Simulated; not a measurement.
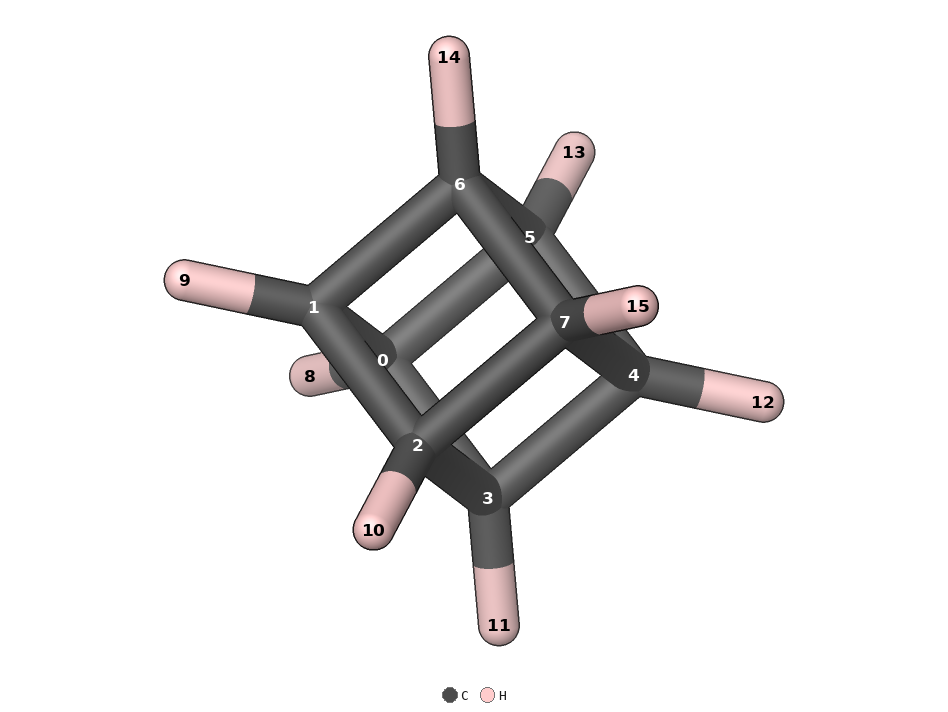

Starting geometry of the run. Atoms are numbered from 0, in the order of the input.

Input:

```yaml
crystal:
  periodic: [false, false, false]
  atoms:
    - {symbol: C, position_ang: [0.161131, -0.047713, -1.336241]}
    - {symbol: C, position_ang: [-0.652160, -1.075058, -0.492550]}
    - {symbol: C, position_ang: [0.499694, -1.125855, 0.555945]}
    - {symbol: C, position_ang: [1.312989, -0.098514, -0.287748]}
    - {symbol: C, position_ang: [0.649300, 1.072241, 0.498092]}
    - {symbol: C, position_ang: [-0.502553, 1.123046, -0.550405]}
    - {symbol: C, position_ang: [-1.315853, 0.095702, 0.293279]}
    - {symbol: C, position_ang: [-0.164000, 0.044902, 1.341779]}
    - {symbol: H, position_ang: [0.292226, -0.085058, -2.416138]}
    - {symbol: H, position_ang: [-1.176959, -1.940948, -0.892022]}
    - {symbol: H, position_ang: [0.903839, -2.032714, 1.002074]}
    - {symbol: H, position_ang: [2.373052, -0.176833, -0.522038]}
    - {symbol: H, position_ang: [1.174098, 1.938133, 0.897561]}
    - {symbol: H, position_ang: [-0.906692, 2.029906, -0.996536]}
    - {symbol: H, position_ang: [-2.375915, 0.174014, 0.527574]}
    - {symbol: H, position_ang: [-0.295098, 0.082249, 2.421675]}
basis:
  gaussian: {orbitals: "6-31G*"}
magnetization: {spin_polarized: true, initial_magnetization: 0}
hamiltonian: {xc: {name: r2SCAN}, dispersion: d3bjatm}
md: {timestep: 2 fs, n_steps: 20, ensemble: nvt_langevin, temperature: 300, initial_velocities: maxwell_boltzmann, friction: 0.01, seed: 252}
```

It was started with:

```sh
dft run in.yaml --threads 2 --pin off --events-out ev --progress --plain --max-ram 32768MiB --backend cpu
```

Output (its end):

```
mean field -8415.50989916 eV, -309.2642845567 hartree, gradient 2.6e-5 eV, S^2 0.000000; 1 other end points of the search recorded, 0 dependent functions left out
the calculation of the forces begins
reference -8415.50990812 eV, -309.2642848859 hartree; 28, 28 occupied and 108, 108 virtual orbitals, 1656 factors
md step    20: t =    40.00 fs  T =   294.6 K  F+E_penalty+E_count = -8415.63045822 eV  E_kin = 0.609235 eV  (50 SCF iters, 3 dispersion substeps)
Total energy: -8415.63046717 eV, -309.2687153494 hartree
Atom 0 at     0.144358    -0.097149    -1.364748 Å, force    -0.620502     0.080616     0.063492 eV/Å
Atom 1 at    -0.599530    -1.154025    -0.474802 Å, force     0.008371     0.632507     0.792300 eV/Å
Atom 2 at     0.579101    -1.139815     0.547280 Å, force    -0.168942     1.269393     0.152255 eV/Å
Atom 3 at     1.359417    -0.052479    -0.334121 Å, force    -1.261297    -0.171678     0.456675 eV/Å
Atom 4 at     0.570202     1.109354     0.450293 Å, force     1.170164    -0.405604     0.462378 eV/Å
Atom 5 at    -0.618100     1.029889    -0.554549 Å, force     1.139868    -0.395109     0.071208 eV/Å
Atom 6 at    -1.337145    -0.025867     0.350716 Å, force     0.771033     0.059333    -0.307808 eV/Å
Atom 7 at    -0.130722     0.032023     1.361537 Å, force     0.169296    -0.223538    -1.100421 eV/Å
Atom 8 at     0.153071    -0.121767    -2.470761 Å, force     0.257336    -0.031340     0.386010 eV/Å
Atom 9 at    -1.147168    -2.016705    -0.791021 Å, force    -0.122254    -0.857512    -0.500632 eV/Å
Atom 10 at     0.977522    -2.022312     1.016652 Å, force     0.464850    -0.506837     0.155741 eV/Å
Atom 11 at     2.438524    -0.106991    -0.520321 Å, force    -0.149805     0.167825    -0.200125 eV/Å
Atom 12 at     1.087779     2.019970     0.842900 Å, force    -0.535923    -0.455383    -0.334606 eV/Å
Atom 13 at    -1.004109     1.894026    -1.036063 Å, force    -0.755126     0.922135    -0.433689 eV/Å
Atom 14 at    -2.373982    -0.032566     0.670902 Å, force    -0.349967     0.015110    -0.148912 eV/Å
Atom 15 at    -0.221482     0.119027     2.434362 Å, force    -0.017101    -0.099918     0.486136 eV/Å
Dipole moment:    -0.017270    -0.006739     0.011602 e Å
```

Self-consistency was reached.

Cost: the run behind this (16 atoms in its input) needed 3.5 min on 2 threads of AMD EPYC 7R13. The host was shared, so the time is rough. The program was a development build.
